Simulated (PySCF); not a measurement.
## Geometry relaxation, with input and output: CH$_{2}$GeNO (part 2 of 3)

Continued. System: CH$_{2}$GeNO, multiplicity 2. Method: TPSS/LANL2DZ, UKS, core potentials lanl2dz (PySCF 2.14.0). The geometry: force field.

Geometry of the input (Å):
```
O  1.4902  -1.4482  1.5703
C  0.7580  -1.1783  0.5492
N  0.0312  -0.9400  -0.4985
Ge -0.9028  0.6122  -0.5842
H  -0.5165  1.4508  -1.8060
H  -0.8180  1.4394  0.7231
```

Figures and captions count atoms from 1; PySCF's output counts them from 0.

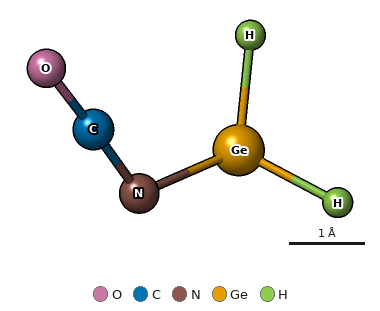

The structure as given in the input (ball-and-stick view, seen at a tilt). Sticks mark near contacts.

**The program's output, continued**
```
Geometry optimization cycle 10
Cartesian coordinates (Angstrom)
 Atom        New coordinates             dX        dY        dZ
   O   1.681869  -2.043798   1.172875    0.000959 -0.005563 -0.013234
   C   0.916609  -1.257022   0.644950    0.002065 -0.001003 -0.007479
   N   0.153406  -0.476111   0.106655    0.001036  0.001052 -0.003708
  Ge  -1.063271   0.689570  -0.611188   -0.001862  0.002500  0.001332
   H  -0.386713   1.272279  -1.882885   -0.007049  0.003833 -0.001260
   H  -1.293836   1.782242   0.470593   -0.001064 -0.000532  0.005011
converged SCF energy = -173.03825684579  <S^2> = 0.75116427  2S+1 = 2.0011639
--------------- UKS_Scanner gradients ---------------
         x                y                z
0 O    -0.0004562978     0.0002439186    -0.0001556137
1 C     0.0016759538     0.0009915719     0.0010976187
2 N    -0.0015920870    -0.0024186550    -0.0010745241
3 Ge     0.0004688548     0.0010668825     0.0002498232
4 H     0.0000434980     0.0000580375    -0.0001316477
5 H    -0.0001112842     0.0000472606     0.0001136242
----------------------------------------------
cycle 10: E = -173.038256846  dE = -4.56023e-06  norm(grad) = 0.00403715
Step    9 : Displace = 2.157e-03/2.865e-03 (rms/max) Trust = 3.000e-01 (=) Grad = 1.648e-03/3.089e-03 (rms/max) E (change) = -173.0382568458 (-4.560e-06) Quality = 1.008
Hessian Eigenvalues: 2.12675e-03 2.18464e-02 4.99834e-02 ... 3.55840e-01 9.40384e-01 1.04044e+00

Geometry optimization cycle 11
Cartesian coordinates (Angstrom)
 Atom        New coordinates             dX        dY        dZ
   O   1.685808  -2.056163   1.134842    0.003939 -0.012364 -0.038033
   C   0.921013  -1.259804   0.621623    0.004404 -0.002782 -0.023328
   N   0.154728  -0.473454   0.094886    0.001322  0.002657 -0.011769
  Ge  -1.070026   0.695248  -0.607538   -0.006755  0.005678  0.003650
   H  -0.405208   1.284013  -1.883079   -0.018495  0.011734 -0.000194
   H  -1.295529   1.779710   0.483900   -0.001693 -0.002532  0.013307
converged SCF energy = -173.038263979529  <S^2> = 0.75116815  2S+1 = 2.0011678
--------------- UKS_Scanner gradients ---------------
         x                y                z
0 O    -0.0009649880     0.0003141107    -0.0005251154
1 C     0.0027256825     0.0006513006     0.0018845225
2 N    -0.0017506035    -0.0024963858    -0.0012360604
3 Ge     0.0001650049     0.0014804829     0.0000179734
4 H     0.0000545030    -0.0000049529    -0.0003191657
5 H    -0.0002003681     0.0000221447     0.0002739891
----------------------------------------------
cycle 11: E = -173.03826398  dE = -7.13374e-06  norm(grad) = 0.00509656
Step   10 : Displace = 3.734e-03/5.249e-03 (rms/max) Trust = 3.000e-01 (=) Grad = 2.081e-03/3.377e-03 (rms/max) E (change) = -173.0382639795 (-7.134e-06) Quality = 0.725
Hessian Eigenvalues: 7.82317e-04 2.04158e-02 4.99842e-02 ... 3.96936e-01 9.38555e-01 1.16625e+00

Geometry optimization cycle 12
Cartesian coordinates (Angstrom)
 Atom        New coordinates             dX        dY        dZ
   O   1.694892  -2.080299   1.048195    0.009084 -0.024136 -0.086647
   C   0.929337  -1.266289   0.565600    0.008324 -0.006484 -0.056023
   N   0.158050  -0.467291   0.064959    0.003322  0.006163 -0.029927
  Ge  -1.086001   0.706631  -0.598411   -0.015974  0.011383  0.009127
   H  -0.449164   1.312532  -1.880625   -0.043956  0.028518  0.002453
   H  -1.296775   1.772843   0.514111   -0.001246 -0.006868  0.030212
converged SCF energy = -173.038276970489  <S^2> = 0.75117494  2S+1 = 2.0011746
--------------- UKS_Scanner gradients ---------------
         x                y                z
0 O    -0.0015909952     0.0003274348    -0.0009966393
1 C     0.0038981792     0.0003493680     0.0027442140
2 N    -0.0017690943    -0.0026298594    -0.0013865607
3 Ge    -0.0002813380     0.0020173692    -0.0002425571
4 H     0.0000625760    -0.0001009578    -0.0005423621
5 H    -0.0003045175    -0.0000384824     0.0004707779
----------------------------------------------
cycle 12: E = -173.03827697  dE = -1.2991e-05  norm(grad) = 0.0065788
Step   11 : Displace = 6.731e-03/1.054e-02 (rms/max) Trust = 3.000e-01 (=) Grad = 2.686e-03/4.780e-03 (rms/max) E (change) = -173.0382769705 (-1.299e-05) Quality = 0.658
Hessian Eigenvalues: 4.25000e-04 1.98091e-02 4.99869e-02 ... 4.17615e-01 9.37569e-01 1.14918e+00

Geometry optimization cycle 13
Cartesian coordinates (Angstrom)
 Atom        New coordinates             dX        dY        dZ
   O   1.706892  -2.110923   0.920403    0.012000 -0.030624 -0.127792
   C   0.939884  -1.274793   0.480161    0.010547 -0.008504 -0.085439
   N   0.165511  -0.455391   0.018123    0.007461  0.011900 -0.046837
  Ge  -1.109600   0.720555  -0.583368   -0.023599  0.013924  0.015043
   H  -0.517706   1.355324  -1.873139   -0.068541  0.042792  0.007487
   H  -1.294790   1.761155   0.557678    0.001985 -0.011688  0.043566
converged SCF energy = -173.038315129239  <S^2> = 0.75118366  2S+1 = 2.0011833
--------------- UKS_Scanner gradients ---------------
         x                y                z
0 O    -0.0019669794     0.0002650610    -0.0013244704
1 C     0.0044976144     0.0001241967     0.0031794042
2 N    -0.0015883844    -0.0024653808    -0.0014612924
3 Ge    -0.0006978484     0.0022994778    -0.0003830169
4 H     0.0000500735    -0.0001802926    -0.0006372825
5 H    -0.0003285978    -0.0001236174     0.0005894489
----------------------------------------------
cycle 13: E = -173.038315129  dE = -3.81588e-05  norm(grad) = 0.00732227
Step   12 : Displace = 1.012e-02/1.835e-02 (rms/max) Trust = 3.000e-01 (=) Grad = 2.989e-03/5.509e-03 (rms/max) E (change) = -173.0383151292 (-3.816e-05) Quality = 1.287
Hessian Eigenvalues: 3.13292e-04 1.94430e-02 4.99880e-02 ... 3.68697e-01 9.24906e-01 9.88350e-01

Geometry optimization cycle 14
Cartesian coordinates (Angstrom)
 Atom        New coordinates             dX        dY        dZ
   O   1.721233  -2.145610   0.749269    0.014341 -0.034687 -0.171134
   C   0.951553  -1.284239   0.364906    0.011669 -0.009446 -0.115255
   N   0.179216  -0.433708  -0.040590    0.013705  0.021683 -0.058712
  Ge  -1.138578   0.733364  -0.561413   -0.028978  0.012809  0.021955
   H  -0.608975   1.408947  -1.856878   -0.091270  0.053623  0.016261
   H  -1.290688   1.744833   0.609968    0.004102 -0.016322  0.052291
converged SCF energy = -173.038414174226  <S^2> = 0.75119206  2S+1 = 2.0011917
--------------- UKS_Scanner gradients ---------------
         x                y                z
0 O    -0.0016345388     0.0000749377    -0.0011657036
1 C     0.0035776197     0.0002492617     0.0026386945
2 N    -0.0009386605    -0.0018552462    -0.0012562988
3 Ge    -0.0007894061     0.0018903437    -0.0003281032
4 H    -0.0000010301    -0.0001992702    -0.0004852353
5 H    -0.0002426518    -0.0001633414     0.0005298155
----------------------------------------------
cycle 14: E = -173.038414174  dE = -9.9045e-05  norm(grad) = 0.00589129
Step   13 : Displace = 1.545e-02/3.006e-02 (rms/max) Trust = 3.000e-01 (=) Grad = 2.405e-03/4.452e-03 (rms/max) E (change) = -173.0384141742 (-9.904e-05) Quality = 2.004
Hessian Eigenvalues: 2.30272e-04 1.99771e-02 4.99876e-02 ... 2.88555e-01 8.51406e-01 9.49472e-01

Geometry optimization cycle 15
Cartesian coordinates (Angstrom)
 Atom        New coordinates             dX        dY        dZ
   O   1.740636  -2.181429   0.512024    0.019402 -0.035819 -0.237245
   C   0.959415  -1.296439   0.211040    0.007862 -0.012200 -0.153866
   N   0.189880  -0.404851  -0.099474    0.010664  0.028857 -0.058884
  Ge  -1.172448   0.742613  -0.532780   -0.033870  0.009248  0.028633
   H  -0.709762   1.472519  -1.823568   -0.100786  0.063572  0.033310
   H  -1.294054   1.722725   0.667561   -0.003366 -0.022108  0.057593
converged SCF energy = -173.038531542586  <S^2> = 0.75119431  2S+1 = 2.001194
--------------- UKS_Scanner gradients ---------------
         x                y                z
0 O    -0.0003283588    -0.0001873119    -0.0003507339
1 C     0.0007945958     0.0004157176     0.0009784739
2 N    -0.0002085089    -0.0004176032    -0.0006736381
3 Ge    -0.0001354732     0.0004004089    -0.0000986305
4 H    -0.0000524321    -0.0000833029    -0.0000641239
5 H    -0.0000794247    -0.0000250297     0.0001950409
----------------------------------------------
cycle 15: E = -173.038531543  dE = -0.000117368  norm(grad) = 0.0017165
Step   14 : Displace = 2.212e-02/4.141e-02 (rms/max) Trust = 3.000e-01 (=) Grad = 7.008e-04/1.327e-03 (rms/max) E (change) = -173.0385315426 (-1.174e-04) Quality = 1.699
Hessian Eigenvalues: 1.39258e-04 2.02478e-02 4.99878e-02 ... 2.91040e-01 8.61347e-01 9.48682e-01

Geometry optimization cycle 16
Cartesian coordinates (Angstrom)
 Atom        New coordinates             dX        dY        dZ
   O   1.763050  -2.204484   0.230396    0.022414 -0.023054 -0.281628
   C   0.960653  -1.307069   0.041784    0.001238 -0.010630 -0.169256
   N   0.182046  -0.388714  -0.142018   -0.007834  0.016137 -0.042544
  Ge  -1.206109   0.750217  -0.504248   -0.033661  0.007604  0.028532
   H  -0.784339   1.535888  -1.776445   -0.074578  0.063370  0.047123
   H  -1.310029   1.691747   0.727298   -0.015975 -0.030978  0.059737
converged SCF energy = -173.03853635866  <S^2> = 0.7511916  2S+1 = 2.0011912
--------------- UKS_Scanner gradients ---------------
         x                y                z
0 O     0.0004937527    -0.0002382557    -0.0000486432
1 C    -0.0011796666     0.0000295218    -0.0000707605
2 N     0.0003124646     0.0005788739     0.0002418923
3 Ge     0.0003721601    -0.0006417654    -0.0001600815
4 H    -0.0000499368     0.0000448077     0.0001767201
5 H    -0.0000026116     0.0001745024    -0.0000785187
----------------------------------------------
cycle 16: E = -173.038536359  dE = -4.81607e-06  norm(grad) = 0.00168523
Step   15 : Displace = 3.122e-02/5.028e-02 (rms/max) Trust = 3.000e-01 (=) Grad = 6.880e-04/1.182e-03 (rms/max) E (change) = -173.0385363587 (-4.816e-06) Quality = 0.164
Hessian Eigenvalues: 1.89608e-04 2.07471e-02 4.99856e-02 ... 2.93432e-01 8.69758e-01 9.48552e-01

Geometry optimization cycle 17
Cartesian coordinates (Angstrom)
 Atom        New coordinates             dX        dY        dZ
   O   1.764215  -2.192309   0.314242    0.001165  0.012175  0.083846
   C   0.960641  -1.305514   0.086024   -0.000012  0.001555  0.044240
   N   0.176426  -0.400089  -0.134306   -0.005620 -0.011375  0.007712
  Ge  -1.198607   0.748927  -0.514207    0.007502 -0.001289 -0.009959
   H  -0.760551   1.523166  -1.788496    0.023789 -0.012723 -0.012051
   H  -1.304218   1.697132   0.712019    0.005811  0.005385 -0.015279
converged SCF energy = -173.038549968116  <S^2> = 0.75119008  2S+1 = 2.0011897
--------------- UKS_Scanner gradients ---------------
         x                y                z
0 O     0.0001551166     0.0001180388     0.0002940389
1 C    -0.0002825215    -0.0003624594    -0.0004158749
2 N    -0.0001370622     0.0003890101     0.0001992678
3 Ge     0.0002325441    -0.0003402195     0.0000881206
4 H    -0.0000145390     0.0001282864     0.0000130722
5 H     0.0000084019     0.0000929976    -0.0000906204
----------------------------------------------
cycle 17: E = -173.038549968  dE = -1.36095e-05  norm(grad) = 0.000964254
Step   16 : Displace = 1.372e-02/2.261e-02 (rms/max) Trust = 1.561e-02 (-) Grad = 3.937e-04/6.198e-04 (rms/max) E (change) = -173.0385499681 (-1.361e-05) Quality = 1.137
Hessian Eigenvalues: 2.99509e-04 2.44277e-02 4.90641e-02 ... 2.89840e-01 8.62083e-01 9.49282e-01

Geometry optimization cycle 18
Cartesian coordinates (Angstrom)
 Atom        New coordinates             dX        dY        dZ
   O   1.773233  -2.192829   0.239455    0.009018 -0.000521 -0.074786
   C   0.962618  -1.305304   0.041255    0.001978  0.000210 -0.044769
   N   0.171359  -0.398774  -0.146937   -0.005067  0.001315 -0.012630
  Ge  -1.208152   0.751431  -0.507774   -0.009545  0.002504  0.006432
   H  -0.777279   1.539559  -1.776133   -0.016728  0.016393  0.012362
   H  -1.308272   1.685665   0.729444   -0.004054 -0.011467  0.017425
converged SCF energy = -173.038548200017  <S^2> = 0.75119013  2S+1 = 2.0011898
--------------- UKS_Scanner gradients ---------------
         x                y                z
0 O     0.0001306224     0.0001243608     0.0002297551
1 C    -0.0002814986    -0.0004162438    -0.0004701228
2 N    -0.0000627726     0.0003651780     0.0004065797
3 Ge     0.0001326866    -0.0002769923    -0.0000186152
4 H     0.0000190875     0.0000874971     0.0000071081
5 H     0.0000335310     0.0000795214    -0.0000713125
----------------------------------------------
cycle 18: E = -173.0385482  dE = 1.7681e-06  norm(grad) = 0.000988289
Step   17 : Displace = 7.688e-03/1.194e-02 (rms/max) Trust = 2.208e-02 (+) Grad = 4.035e-04/6.881e-04 (rms/max) E (change) = -173.0385482000 (+1.768e-06) Quality = -0.283
Hessian Eigenvalues: 2.35191e-04 2.21107e-02 4.71746e-02 ... 2.89055e-01 8.62158e-01 9.48430e-01

Geometry optimization cycle 19
Cartesian coordinates (Angstrom)
 Atom        New coordinates             dX        dY        dZ
   O   1.779034  -2.191209   0.202933    0.005801  0.001620 -0.036523
   C   0.966819  -1.301591   0.021579    0.004201  0.003712 -0.019676
   N   0.170985  -0.396566  -0.153439   -0.000374  0.002207 -0.006502
  Ge  -1.212652   0.752801  -0.504743   -0.004500  0.001370  0.003032
   H  -0.786253   1.544937  -1.771890   -0.008974  0.005378  0.004243
   H  -1.311011   1.679064   0.738608   -0.002739 -0.006602  0.009164
converged SCF energy = -173.038548132444  <S^2> = 0.751192  2S+1 = 2.0011916
--------------- UKS_Scanner gradients ---------------
         x                y                z
0 O    -0.0000721925    -0.0000111533    -0.0000578713
1 C    -0.0000343671    -0.0000377815    -0.0000698245
2 N     0.0001110336    -0.0000235906     0.0003617878
3 Ge    -0.0001013622     0.0000754486    -0.0001875655
4 H     0.0000439617    -0.0000639189    -0.0000186333
5 H     0.0000254778    -0.0000027754     0.0000326632
----------------------------------------------
cycle 19: E = -173.038548132  dE = 6.75721e-08  norm(grad) = 0.000468168
Step   18 : Displace = 4.159e-03/5.804e-03 (rms/max) Trust = 3.844e-03 (-) Grad = 1.911e-04/3.792e-04 (rms/max) E (change) = -173.0385481324 (+6.757e-08) Quality = -0.013
Hessian Eigenvalues: 2.68681e-04 2.26675e-02 3.43891e-02 ... 2.90737e-01 8.62283e-01 9.50801e-01

Geometry optimization cycle 20
Cartesian coordinates (Angstrom)
 Atom        New coordinates             dX        dY        dZ
   O   1.783037  -2.187521   0.201912    0.004003  0.003688 -0.001021
   C   0.968485  -1.300233   0.019587    0.001666  0.001358 -0.001993
   N   0.169438  -0.398139  -0.155745   -0.001547 -0.001572 -0.002307
  Ge  -1.213238   0.752756  -0.505177   -0.000586 -0.000045 -0.000435
   H  -0.786937   1.546530  -1.771394   -0.000684  0.001593  0.000496
   H  -1.311195   1.677118   0.739580   -0.000185 -0.001946  0.000973
converged SCF energy = -173.038548804177  <S^2> = 0.75119143  2S+1 = 2.0011911
--------------- UKS_Scanner gradients ---------------
         x                y                z
0 O    -0.0000775874    -0.0000176501    -0.0000047712
1 C     0.0000592389    -0.0000202930    -0.0001366573
2 N     0.0000051060    -0.0000776808     0.0003706505
3 Ge    -0.0000604407     0.0001119145    -0.0001527098
4 H     0.0000355974    -0.0000509687    -0.0000358697
5 H     0.0000168043    -0.0000082300     0.0000239623
----------------------------------------------
cycle 20: E = -173.038548804  dE = -6.71733e-07  norm(grad) = 0.000466869
Step   19 : Displace = 1.875e-03/3.575e-03 (rms/max) Trust = 1.922e-03 (-) Grad = 1.906e-04/3.787e-04 (rms/max) E (change) = -173.0385488042 (-6.717e-07) Quality = 0.515
Hessian Eigenvalues: 2.68854e-04 1.03182e-02 3.58991e-02 ... 2.88799e-01 8.62430e-01 9.50512e-01

Geometry optimization cycle 21
Cartesian coordinates (Angstrom)
 Atom        New coordinates             dX        dY        dZ
   O   1.789243  -2.181929   0.197728    0.006206  0.005593 -0.004184
   C   0.971606  -1.297437   0.015553    0.003121  0.002797 -0.004033
   N   0.168599  -0.398778  -0.159325   -0.000838 -0.000639 -0.003580
  Ge  -1.214430   0.752290  -0.505414   -0.001191 -0.000466 -0.000236
   H  -0.789848   1.548978  -1.770394   -0.002911  0.002447  0.001000
   H  -1.312009   1.674387   0.741015   -0.000814 -0.002731  0.001435
converged SCF energy = -173.038549066003  <S^2> = 0.75119091  2S+1 = 2.0011906
--------------- UKS_Scanner gradients ---------------
         x                y                z
0 O    -0.0000672916    -0.0000454868     0.0000330280
1 C     0.0001634383    -0.0000101838    -0.0001687614
2 N    -0.0001658818    -0.0000662291     0.0003501158
3 Ge     0.0000151214     0.0000919008    -0.0001170725
4 H     0.0000254928    -0.0000308962    -0.0000316846
5 H     0.0000146228    -0.0000030112     0.0000024173
----------------------------------------------
cycle 21: E = -173.038549066  dE = -2.61826e-07  norm(grad) = 0.000492632
Step   20 : Displace = 1.775e-03/3.412e-03 (rms/max) Trust = 1.922e-03 (=) Grad = 2.011e-04/3.930e-04 (rms/max) E (change) = -173.0385490660 (-2.618e-07) Quality = 0.140
Hessian Eigenvalues: 2.69560e-04 4.46386e-03 4.16722e-02 ... 2.87781e-01 8.61101e-01 9.63068e-01

Geometry optimization cycle 22
Cartesian coordinates (Angstrom)
 Atom        New coordinates             dX        dY        dZ
   O   1.794989  -2.176755   0.192043    0.005747  0.005174 -0.005685
   C   0.974770  -1.294401   0.011054    0.003164  0.003036 -0.004500
   N   0.168913  -0.398101  -0.162612    0.000313  0.000676 -0.003287
  Ge  -1.215708   0.751717  -0.505314   -0.001278 -0.000573  0.000100
   H  -0.793841   1.551227  -1.769423   -0.003993  0.002250  0.000971
   H  -1.313201   1.672088   0.742396   -0.001192 -0.002299  0.001381
converged SCF energy = -173.038549246409  <S^2> = 0.75119054  2S+1 = 2.0011902
--------------- UKS_Scanner gradients ---------------
         x                y                z
0 O    -0.0000486943    -0.0000589796     0.0000457521
1 C     0.0001672244     0.0000203376    -0.0001817622
2 N    -0.0002416659    -0.0000677762     0.0003354612
3 Ge     0.0000823035     0.0000413689    -0.0000944793
4 H     0.0000180789    -0.0000122536    -0.0000220156
5 H     0.0000132830     0.0000108214    -0.0000134329
----------------------------------------------
cycle 22: E = -173.038549246  dE = -1.80405e-07  norm(grad) = 0.000513552
```

Run time: the PySCF run behind this (6 atoms in its input) took 2.8 min of wall time on one thread of Arm Neoverse V2. The host was shared with other jobs, which can slow a run.
